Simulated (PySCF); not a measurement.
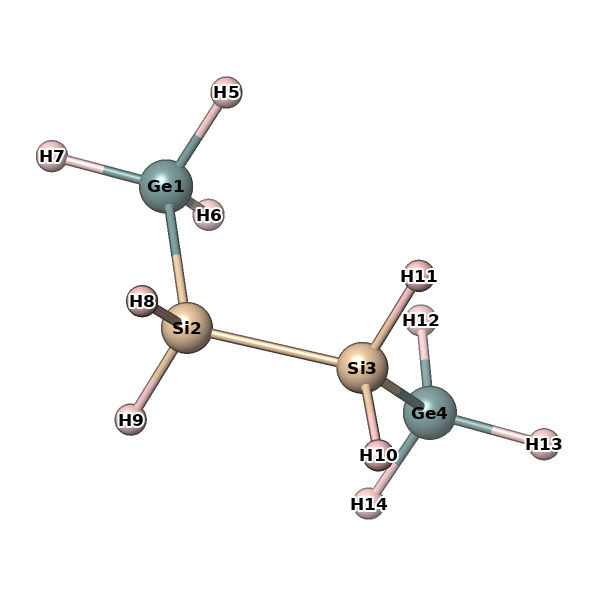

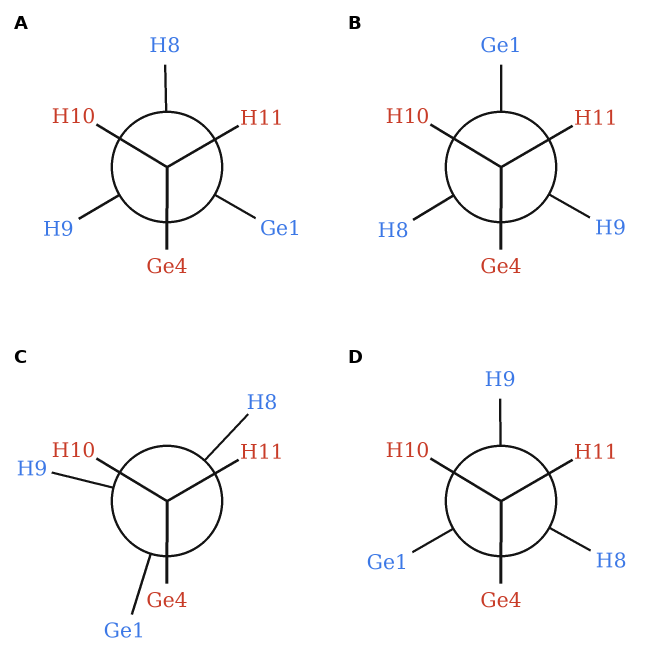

Atoms fade into the background with distance from the viewer. Bonds that would overlap in a projection are set slightly apart. The computed structure is the end point of a PBE0-D3(BJ)/def2-SVP optimisation. No frequency run is at hand to confirm it as a minimum.

### Which Newman projection shows the view along Si3–Si2, with Si3 in front?

A. The torsion angle Ge4–Si3–Si2–Ge1 is −60°, synclinal (gauche).

Run time: the PBE0-D3(BJ)/def2-SVP geometry optimisation behind this took 3.7 min of wall time on one thread of Intel Xeon Platinum 8488C. Shared host.
